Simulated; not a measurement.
**Run report: C2H7AlB2S, molecular dynamics (part 1 of 6)**

System: C2H7AlB2S.
Method: UKS B3LYP-D4/STO-3G.

It belongs to a series of runs on one base structure; here: dynamics from the start.

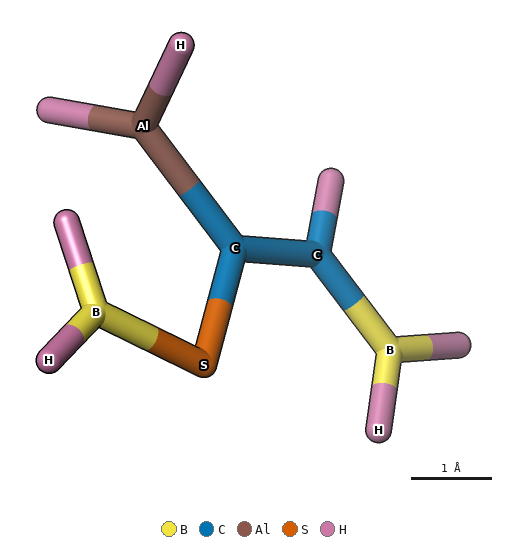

Fig. 1: The structure as given in the input (stick view, seen at a tilt). Sticks mark near contacts.

The input
```yaml
crystal:
  periodic: [false, false, false]
  atoms:
    - { symbol: B, position_ang: [-2.197765, -0.897258, -1.357672] }
    - { symbol: C, position_ang: [-0.893871, -1.172591, -0.618983] }
    - { symbol: C, position_ang: [-0.055015, -0.253718, -0.045995] }
    - { symbol: Al, position_ang: [1.601754, -0.601565, 0.903545] }
    - { symbol: S, position_ang: [-0.487145, 1.519576, -0.143497] }
    - { symbol: B, position_ang: [0.898762, 2.154815, 0.683747] }
    - { symbol: H, position_ang: [-2.826739, -1.779778, -1.805616] }
    - { symbol: H, position_ang: [-2.59149, 0.199394, -1.488418] }
    - { symbol: H, position_ang: [-0.563836, -2.220703, -0.519289] }
    - { symbol: H, position_ang: [1.502608, -0.909527, 2.36526] }
    - { symbol: H, position_ang: [2.841995, -0.792361, 0.08695] }
    - { symbol: H, position_ang: [1.744467, 1.42077, 1.0955] }
    - { symbol: H, position_ang: [1.046774, 3.298347, 0.859168] }
magnetization:
  spin_polarized: true
basis:
  gaussian: { orbitals: STO-3G }
hamiltonian:
  xc: b3lyp
  dispersion: d4
md:
  timestep: 0.5
  n_steps: 251
  ensemble: nvt_langevin
  temperature: 2000.0
  initial_velocities: maxwell_boltzmann
  seed: 919741
  friction: 0.05
  temperature_schedule:
    - { n_steps: 62, end_temperature: 2000.0 }
    - { n_steps: 188, end_temperature: 4000.0 }
```

Launch command:
```bash
dft run input.yaml --threads 1 --pin off --max-ram 2048MiB --backend cpu --events-out ev --progress --plain --runs-dir out
```

Output
```
Engine: dft, aarch64-unknown-linux-gnu
Functional definition: B3LYP
  parameter a0 = 0.2
  parameter ax = 0.72
  parameter ac = 0.81
  exchange = (1 - a0 - ax)*slater_x + ax*b88_x + a0*exact_x
  correlation = (1 - ac)*vwn_rpa_c + ac*lyp_c
628 factors; integrals over basis functions are off by at most 2.1e-5 eV
mean field evaluation 1: about -20729.6136 eV, gradient 1.6e1 eV
mean field evaluation 2: about -20729.5634 eV, gradient 1.7e1 eV
mean field evaluation 4: about -20731.3626 eV, gradient 9.2e-1 eV
mean field evaluation 8: about -20731.2703 eV, gradient 1.3e-2 eV
mean field -20731.27026012 eV, -761.8601298996 hartree, gradient 2.7e-5 eV, S^2 0.000000; 0 other end points of the search recorded, 0 dependent functions left out
the calculation of the forces begins
reference -20731.27048213 eV, -761.8601380586 hartree; 29, 29 occupied and 16, 16 virtual orbitals, 628 factors
md step     0: t =     0.00 fs  T =  1846.2 K (target 2000.0 K)  F+E_penalty+E_count = -20731.84980314 eV  E_kin = 3.102240 eV  (27 SCF iters)
these checks for a lower state are left out or cut short: starts, cluster_reference, orbital_swaps, neighbouring_geometries, increment
628 factors; integrals over basis functions are off by at most 2.2e-5 eV
mean field evaluation 16: about -20731.2839 eV, gradient 8.1e-3 eV
mean field -20731.18671127 eV, -761.8570595362 hartree, gradient 9.9e-6 eV, S^2 0.000000; 0 other end points of the search recorded, 0 dependent functions left out
the calculation of the forces begins
reference -20731.18693268 eV, -761.8570676728 hartree; 29, 29 occupied and 16, 16 virtual orbitals, 628 factors
md step     1: t =     0.50 fs  T =  1796.5 K (target 2000.0 K)  F+E_penalty+E_count = -20731.76613101 eV  E_kin = 3.018795 eV  (30 SCF iters, 3 dispersion substeps)
[... from here on the SCF iterations and repeated set-up lines of each step are left out, up to the last step ...]
md step     2: t =     1.00 fs  T =  1753.2 K (target 2000.0 K)  F+E_penalty+E_count = -20731.54380079 eV  E_kin = 2.946113 eV  (30 SCF iters, 3 dispersion substeps)
md step     3: t =     1.50 fs  T =  1557.6 K (target 2000.0 K)  F+E_penalty+E_count = -20731.26385996 eV  E_kin = 2.617359 eV  (30 SCF iters, 3 dispersion substeps)
md step     4: t =     2.00 fs  T =  1255.5 K (target 2000.0 K)  F+E_penalty+E_count = -20731.02470075 eV  E_kin = 2.109695 eV  (30 SCF iters, 3 dispersion substeps)
md step     5: t =     2.50 fs  T =  1174.0 K (target 2000.0 K)  F+E_penalty+E_count = -20730.88025021 eV  E_kin = 1.972831 eV  (30 SCF iters, 3 dispersion substeps)
md step     6: t =     3.00 fs  T =  1177.8 K (target 2000.0 K)  F+E_penalty+E_count = -20730.82799431 eV  E_kin = 1.979194 eV  (30 SCF iters, 3 dispersion substeps)
md step     7: t =     3.50 fs  T =  1296.0 K (target 2000.0 K)  F+E_penalty+E_count = -20730.83279581 eV  E_kin = 2.177841 eV  (31 SCF iters, 3 dispersion substeps)
md step     8: t =     4.00 fs  T =  1301.6 K (target 2000.0 K)  F+E_penalty+E_count = -20730.84278544 eV  E_kin = 2.187101 eV  (30 SCF iters, 3 dispersion substeps)
md step     9: t =     4.50 fs  T =  1321.3 K (target 2000.0 K)  F+E_penalty+E_count = -20730.82169551 eV  E_kin = 2.220288 eV  (30 SCF iters, 3 dispersion substeps)
md step    10: t =     5.00 fs  T =  1332.2 K (target 2000.0 K)  F+E_penalty+E_count = -20730.77322712 eV  E_kin = 2.238667 eV  (31 SCF iters, 3 dispersion substeps)
md step    11: t =     5.50 fs  T =  1422.0 K (target 2000.0 K)  F+E_penalty+E_count = -20730.70426496 eV  E_kin = 2.389459 eV  (31 SCF iters, 3 dispersion substeps)
md step    12: t =     6.00 fs  T =  1542.4 K (target 2000.0 K)  F+E_penalty+E_count = -20730.63158268 eV  E_kin = 2.591828 eV  (32 SCF iters, 3 dispersion substeps)
md step    13: t =     6.50 fs  T =  1620.7 K (target 2000.0 K)  F+E_penalty+E_count = -20730.52993028 eV  E_kin = 2.723317 eV  (31 SCF iters, 3 dispersion substeps)
md step    14: t =     7.00 fs  T =  1652.2 K (target 2000.0 K)  F+E_penalty+E_count = -20730.36478282 eV  E_kin = 2.776285 eV  (32 SCF iters, 3 dispersion substeps)
md step    15: t =     7.50 fs  T =  1572.1 K (target 2000.0 K)  F+E_penalty+E_count = -20730.17397849 eV  E_kin = 2.641797 eV  (32 SCF iters, 3 dispersion substeps)
md step    16: t =     8.00 fs  T =  1552.0 K (target 2000.0 K)  F+E_penalty+E_count = -20730.03220368 eV  E_kin = 2.607898 eV  (32 SCF iters, 3 dispersion substeps)
md step    17: t =     8.50 fs  T =  1622.7 K (target 2000.0 K)  F+E_penalty+E_count = -20729.98070531 eV  E_kin = 2.726746 eV  (28 SCF iters, 3 dispersion substeps)
md step    18: t =     9.00 fs  T =  1698.8 K (target 2000.0 K)  F+E_penalty+E_count = -20730.02769293 eV  E_kin = 2.854690 eV  (30 SCF iters, 3 dispersion substeps)
md step    19: t =     9.50 fs  T =  1752.6 K (target 2000.0 K)  F+E_penalty+E_count = -20730.14976005 eV  E_kin = 2.945044 eV  (30 SCF iters, 3 dispersion substeps)
md step    20: t =    10.00 fs  T =  2143.5 K (target 2000.0 K)  F+E_penalty+E_count = -20730.29159705 eV  E_kin = 3.601880 eV  (31 SCF iters, 3 dispersion substeps)
md step    21: t =    10.50 fs  T =  2150.3 K (target 2000.0 K)  F+E_penalty+E_count = -20730.39109301 eV  E_kin = 3.613383 eV  (31 SCF iters, 3 dispersion substeps)
md step    22: t =    11.00 fs  T =  2169.8 K (target 2000.0 K)  F+E_penalty+E_count = -20730.42957250 eV  E_kin = 3.646166 eV  (31 SCF iters, 3 dispersion substeps)
md step    23: t =    11.50 fs  T =  2149.2 K (target 2000.0 K)  F+E_penalty+E_count = -20730.35738233 eV  E_kin = 3.611536 eV  (31 SCF iters, 3 dispersion substeps)
md step    24: t =    12.00 fs  T =  1965.9 K (target 2000.0 K)  F+E_penalty+E_count = -20730.15549709 eV  E_kin = 3.303492 eV  (32 SCF iters, 3 dispersion substeps)
md step    25: t =    12.50 fs  T =  1754.4 K (target 2000.0 K)  F+E_penalty+E_count = -20729.84208879 eV  E_kin = 2.948015 eV  (31 SCF iters, 3 dispersion substeps)
md step    26: t =    13.00 fs  T =  1561.1 K (target 2000.0 K)  F+E_penalty+E_count = -20729.49083720 eV  E_kin = 2.623312 eV  (31 SCF iters, 3 dispersion substeps)
md step    27: t =    13.50 fs  T =  1529.6 K (target 2000.0 K)  F+E_penalty+E_count = -20729.24333519 eV  E_kin = 2.570255 eV  (32 SCF iters, 3 dispersion substeps)
md step    28: t =    14.00 fs  T =  1689.3 K (target 2000.0 K)  F+E_penalty+E_count = -20729.18698160 eV  E_kin = 2.838625 eV  (31 SCF iters, 3 dispersion substeps)
md step    29: t =    14.50 fs  T =  1475.8 K (target 2000.0 K)  F+E_penalty+E_count = -20729.27513364 eV  E_kin = 2.479975 eV  (32 SCF iters, 3 dispersion substeps)
md step    30: t =    15.00 fs  T =  1551.0 K (target 2000.0 K)  F+E_penalty+E_count = -20729.39787335 eV  E_kin = 2.606316 eV  (32 SCF iters, 3 dispersion substeps)
md step    31: t =    15.50 fs  T =  1598.7 K (target 2000.0 K)  F+E_penalty+E_count = -20729.47979643 eV  E_kin = 2.686476 eV  (32 SCF iters, 3 dispersion substeps)
md step    32: t =    16.00 fs  T =  1605.1 K (target 2000.0 K)  F+E_penalty+E_count = -20729.48235830 eV  E_kin = 2.697129 eV  (32 SCF iters, 3 dispersion substeps)
md step    33: t =    16.50 fs  T =  1556.0 K (target 2000.0 K)  F+E_penalty+E_count = -20729.38757610 eV  E_kin = 2.614703 eV  (32 SCF iters, 3 dispersion substeps)
md step    34: t =    17.00 fs  T =  1414.5 K (target 2000.0 K)  F+E_penalty+E_count = -20729.20685330 eV  E_kin = 2.376836 eV  (32 SCF iters, 3 dispersion substeps)
md step    35: t =    17.50 fs  T =  1332.7 K (target 2000.0 K)  F+E_penalty+E_count = -20729.02856581 eV  E_kin = 2.239521 eV  (31 SCF iters, 3 dispersion substeps)
md step    36: t =    18.00 fs  T =  1290.9 K (target 2000.0 K)  F+E_penalty+E_count = -20728.89032117 eV  E_kin = 2.169268 eV  (32 SCF iters, 3 dispersion substeps)
md step    37: t =    18.50 fs  T =  1329.7 K (target 2000.0 K)  F+E_penalty+E_count = -20728.78982233 eV  E_kin = 2.234380 eV  (32 SCF iters, 3 dispersion substeps)
md step    38: t =    19.00 fs  T =  1321.2 K (target 2000.0 K)  F+E_penalty+E_count = -20728.73103223 eV  E_kin = 2.220165 eV  (32 SCF iters, 3 dispersion substeps)
md step    39: t =    19.50 fs  T =  1336.7 K (target 2000.0 K)  F+E_penalty+E_count = -20728.68863963 eV  E_kin = 2.246135 eV  (31 SCF iters, 3 dispersion substeps)
md step    40: t =    20.00 fs  T =  1281.9 K (target 2000.0 K)  F+E_penalty+E_count = -20728.68709381 eV  E_kin = 2.154139 eV  (33 SCF iters, 3 dispersion substeps)
md step    41: t =    20.50 fs  T =  1192.0 K (target 2000.0 K)  F+E_penalty+E_count = -20728.75966067 eV  E_kin = 2.003051 eV  (32 SCF iters, 3 dispersion substeps)
md step    42: t =    21.00 fs  T =  1159.0 K (target 2000.0 K)  F+E_penalty+E_count = -20728.87823451 eV  E_kin = 1.947557 eV  (33 SCF iters, 3 dispersion substeps)
md step    43: t =    21.50 fs  T =  1401.1 K (target 2000.0 K)  F+E_penalty+E_count = -20729.00213278 eV  E_kin = 2.354319 eV  (33 SCF iters, 3 dispersion substeps)
md step    44: t =    22.00 fs  T =  1576.8 K (target 2000.0 K)  F+E_penalty+E_count = -20729.11907903 eV  E_kin = 2.649650 eV  (33 SCF iters, 3 dispersion substeps)
md step    45: t =    22.50 fs  T =  1993.4 K (target 2000.0 K)  F+E_penalty+E_count = -20729.22002060 eV  E_kin = 3.349620 eV  (34 SCF iters, 3 dispersion substeps)
md step    46: t =    23.00 fs  T =  2175.2 K (target 2000.0 K)  F+E_penalty+E_count = -20729.25466315 eV  E_kin = 3.655215 eV  (34 SCF iters, 3 dispersion substeps)
md step    47: t =    23.50 fs  T =  2117.5 K (target 2000.0 K)  F+E_penalty+E_count = -20729.19196802 eV  E_kin = 3.558140 eV  (34 SCF iters, 3 dispersion substeps)
md step    48: t =    24.00 fs  T =  2281.6 K (target 2000.0 K)  F+E_penalty+E_count = -20729.01422353 eV  E_kin = 3.833886 eV  (34 SCF iters, 3 dispersion substeps)
md step    49: t =    24.50 fs  T =  2141.9 K (target 2000.0 K)  F+E_penalty+E_count = -20728.78289987 eV  E_kin = 3.599208 eV  (34 SCF iters, 5 dispersion substeps)
md step    50: t =    25.00 fs  T =  1961.6 K (target 2000.0 K)  F+E_penalty+E_count = -20728.55368384 eV  E_kin = 3.296299 eV  (34 SCF iters, 5 dispersion substeps)
md step    51: t =    25.50 fs  T =  1892.2 K (target 2000.0 K)  F+E_penalty+E_count = -20728.35978610 eV  E_kin = 3.179671 eV  (33 SCF iters, 5 dispersion substeps)
md step    52: t =    26.00 fs  T =  1875.2 K (target 2000.0 K)  F+E_penalty+E_count = -20728.26272582 eV  E_kin = 3.151047 eV  (33 SCF iters, 5 dispersion substeps)
md step    53: t =    26.50 fs  T =  1942.9 K (target 2000.0 K)  F+E_penalty+E_count = -20728.29726480 eV  E_kin = 3.264734 eV  (34 SCF iters, 5 dispersion substeps)
md step    54: t =    27.00 fs  T =  1784.4 K (target 2000.0 K)  F+E_penalty+E_count = -20728.39963880 eV  E_kin = 2.998532 eV  (38 SCF iters, 5 dispersion substeps)
md step    55: t =    27.50 fs  T =  1799.1 K (target 2000.0 K)  F+E_penalty+E_count = -20728.50075680 eV  E_kin = 3.023253 eV  (34 SCF iters, 5 dispersion substeps)
md step    56: t =    28.00 fs  T =  1614.4 K (target 2000.0 K)  F+E_penalty+E_count = -20728.55893174 eV  E_kin = 2.712744 eV  (34 SCF iters, 5 dispersion substeps)
md step    57: t =    28.50 fs  T =  1629.9 K (target 2000.0 K)  F+E_penalty+E_count = -20728.55634819 eV  E_kin = 2.738805 eV  (34 SCF iters, 5 dispersion substeps)
md step    58: t =    29.00 fs  T =  1561.8 K (target 2000.0 K)  F+E_penalty+E_count = -20728.50863114 eV  E_kin = 2.624472 eV  (34 SCF iters, 5 dispersion substeps)
md step    59: t =    29.50 fs  T =  1308.1 K (target 2000.0 K)  F+E_penalty+E_count = -20728.45370781 eV  E_kin = 2.198055 eV  (33 SCF iters, 5 dispersion substeps)
md step    60: t =    30.00 fs  T =  1296.3 K (target 2000.0 K)  F+E_penalty+E_count = -20728.42746081 eV  E_kin = 2.178227 eV  (33 SCF iters, 5 dispersion substeps)
md step    61: t =    30.50 fs  T =  1524.2 K (target 2000.0 K)  F+E_penalty+E_count = -20728.42716215 eV  E_kin = 2.561299 eV  (33 SCF iters, 5 dispersion substeps)
md step    62: t =    31.00 fs  T =  1598.3 K (target 2000.0 K)  F+E_penalty+E_count = -20728.45878642 eV  E_kin = 2.685822 eV  (32 SCF iters, 5 dispersion substeps)
md step    63: t =    31.50 fs  T =  1747.9 K (target 2005.3 K)  F+E_penalty+E_count = -20728.55529178 eV  E_kin = 2.937113 eV  (32 SCF iters, 5 dispersion substeps)
md step    64: t =    32.00 fs  T =  1634.3 K (target 2016.0 K)  F+E_penalty+E_count = -20728.69751335 eV  E_kin = 2.746273 eV  (31 SCF iters, 5 dispersion substeps)
md step    65: t =    32.50 fs  T =  1885.8 K (target 2026.6 K)  F+E_penalty+E_count = -20728.85817781 eV  E_kin = 3.168923 eV  (31 SCF iters, 5 dispersion substeps)
md step    66: t =    33.00 fs  T =  2117.3 K (target 2037.2 K)  F+E_penalty+E_count = -20729.04884681 eV  E_kin = 3.557926 eV  (30 SCF iters, 5 dispersion substeps)
md step    67: t =    33.50 fs  T =  2286.4 K (target 2047.9 K)  F+E_penalty+E_count = -20729.26162897 eV  E_kin = 3.842021 eV  (31 SCF iters, 5 dispersion substeps)
md step    68: t =    34.00 fs  T =  2460.3 K (target 2058.5 K)  F+E_penalty+E_count = -20729.44905521 eV  E_kin = 4.134314 eV  (31 SCF iters, 5 dispersion substeps)
md step    69: t =    34.50 fs  T =  2603.2 K (target 2069.1 K)  F+E_penalty+E_count = -20729.55589373 eV  E_kin = 4.374313 eV  (31 SCF iters, 5 dispersion substeps)
md step    70: t =    35.00 fs  T =  2697.7 K (target 2079.8 K)  F+E_penalty+E_count = -20729.55040583 eV  E_kin = 4.533133 eV  (31 SCF iters, 5 dispersion substeps)
md step    71: t =    35.50 fs  T =  2812.0 K (target 2090.4 K)  F+E_penalty+E_count = -20729.42502184 eV  E_kin = 4.725223 eV  (30 SCF iters, 5 dispersion substeps)
md step    72: t =    36.00 fs  T =  2441.2 K (target 2101.1 K)  F+E_penalty+E_count = -20729.17284724 eV  E_kin = 4.102114 eV  (30 SCF iters, 5 dispersion substeps)
md step    73: t =    36.50 fs  T =  2247.5 K (target 2111.7 K)  F+E_penalty+E_count = -20728.90030085 eV  E_kin = 3.776683 eV  (30 SCF iters, 5 dispersion substeps)
md step    74: t =    37.00 fs  T =  2156.1 K (target 2122.3 K)  F+E_penalty+E_count = -20728.66335184 eV  E_kin = 3.623136 eV  (30 SCF iters, 5 dispersion substeps)
md step    75: t =    37.50 fs  T =  1784.5 K (target 2133.0 K)  F+E_penalty+E_count = -20728.51220835 eV  E_kin = 2.998701 eV  (30 SCF iters, 5 dispersion substeps)
md step    76: t =    38.00 fs  T =  1863.8 K (target 2143.6 K)  F+E_penalty+E_count = -20728.53143158 eV  E_kin = 3.131916 eV  (30 SCF iters, 5 dispersion substeps)
md step    77: t =    38.50 fs  T =  1924.7 K (target 2154.3 K)  F+E_penalty+E_count = -20728.71594179 eV  E_kin = 3.234156 eV  (30 SCF iters, 5 dispersion substeps)
md step    78: t =    39.00 fs  T =  1960.3 K (target 2164.9 K)  F+E_penalty+E_count = -20728.96186654 eV  E_kin = 3.293984 eV  (30 SCF iters, 5 dispersion substeps)
md step    79: t =    39.50 fs  T =  1996.8 K (target 2175.5 K)  F+E_penalty+E_count = -20729.17450298 eV  E_kin = 3.355424 eV  (28 SCF iters, 5 dispersion substeps)
md step    80: t =    40.00 fs  T =  1911.5 K (target 2186.2 K)  F+E_penalty+E_count = -20729.31894589 eV  E_kin = 3.212083 eV  (31 SCF iters, 5 dispersion substeps)
md step    81: t =    40.50 fs  T =  2069.9 K (target 2196.8 K)  F+E_penalty+E_count = -20729.35151438 eV  E_kin = 3.478265 eV  (32 SCF iters, 5 dispersion substeps)
md step    82: t =    41.00 fs  T =  1861.6 K (target 2207.4 K)  F+E_penalty+E_count = -20729.26764714 eV  E_kin = 3.128224 eV  (32 SCF iters, 5 dispersion substeps)
md step    83: t =    41.50 fs  T =  1840.1 K (target 2218.1 K)  F+E_penalty+E_count = -20729.10562593 eV  E_kin = 3.092105 eV  (30 SCF iters, 5 dispersion substeps)
md step    84: t =    42.00 fs  T =  1661.1 K (target 2228.7 K)  F+E_penalty+E_count = -20728.90664476 eV  E_kin = 2.791359 eV  (30 SCF iters, 5 dispersion substeps)
md step    85: t =    42.50 fs  T =  1724.8 K (target 2239.4 K)  F+E_penalty+E_count = -20728.73718243 eV  E_kin = 2.898402 eV  (31 SCF iters, 5 dispersion substeps)
md step    86: t =    43.00 fs  T =  1666.1 K (target 2250.0 K)  F+E_penalty+E_count = -20728.61579052 eV  E_kin = 2.799712 eV  (32 SCF iters, 5 dispersion substeps)
md step    87: t =    43.50 fs  T =  1745.6 K (target 2260.6 K)  F+E_penalty+E_count = -20728.51826094 eV  E_kin = 2.933234 eV  (30 SCF iters, 5 dispersion substeps)
md step    88: t =    44.00 fs  T =  1639.0 K (target 2271.3 K)  F+E_penalty+E_count = -20728.44353037 eV  E_kin = 2.754117 eV  (31 SCF iters, 5 dispersion substeps)
md step    89: t =    44.50 fs  T =  1574.9 K (target 2281.9 K)  F+E_penalty+E_count = -20728.44610652 eV  E_kin = 2.646452 eV  (30 SCF iters, 5 dispersion substeps)
md step    90: t =    45.00 fs  T =  1731.9 K (target 2292.6 K)  F+E_penalty+E_count = -20728.53822288 eV  E_kin = 2.910314 eV  (32 SCF iters, 5 dispersion substeps)
md step    91: t =    45.50 fs  T =  1757.6 K (target 2303.2 K)  F+E_penalty+E_count = -20728.71612768 eV  E_kin = 2.953387 eV  (32 SCF iters, 5 dispersion substeps)
md step    92: t =    46.00 fs  T =  1943.9 K (target 2313.8 K)  F+E_penalty+E_count = -20728.93511548 eV  E_kin = 3.266434 eV  (32 SCF iters, 5 dispersion substeps)
md step    93: t =    46.50 fs  T =  2121.7 K (target 2324.5 K)  F+E_penalty+E_count = -20729.18022889 eV  E_kin = 3.565231 eV  (31 SCF iters, 5 dispersion substeps)
md step    94: t =    47.00 fs  T =  2007.9 K (target 2335.1 K)  F+E_penalty+E_count = -20729.41250455 eV  E_kin = 3.373999 eV  (30 SCF iters, 5 dispersion substeps)
md step    95: t =    47.50 fs  T =  2011.7 K (target 2345.7 K)  F+E_penalty+E_count = -20729.57874391 eV  E_kin = 3.380426 eV  (32 SCF iters, 5 dispersion substeps)
md step    96: t =    48.00 fs  T =  2079.0 K (target 2356.4 K)  F+E_penalty+E_count = -20729.67116987 eV  E_kin = 3.493461 eV  (32 SCF iters, 5 dispersion substeps)
```

The B3LYP-D4/STO-3G dynamics run behind this (13 atoms in its input) took 36 min of wall time on one thread of Arm Neoverse N1, with a peak memory of 0.17 GiB. The host was shared, so the time is rough. The program was a development build.
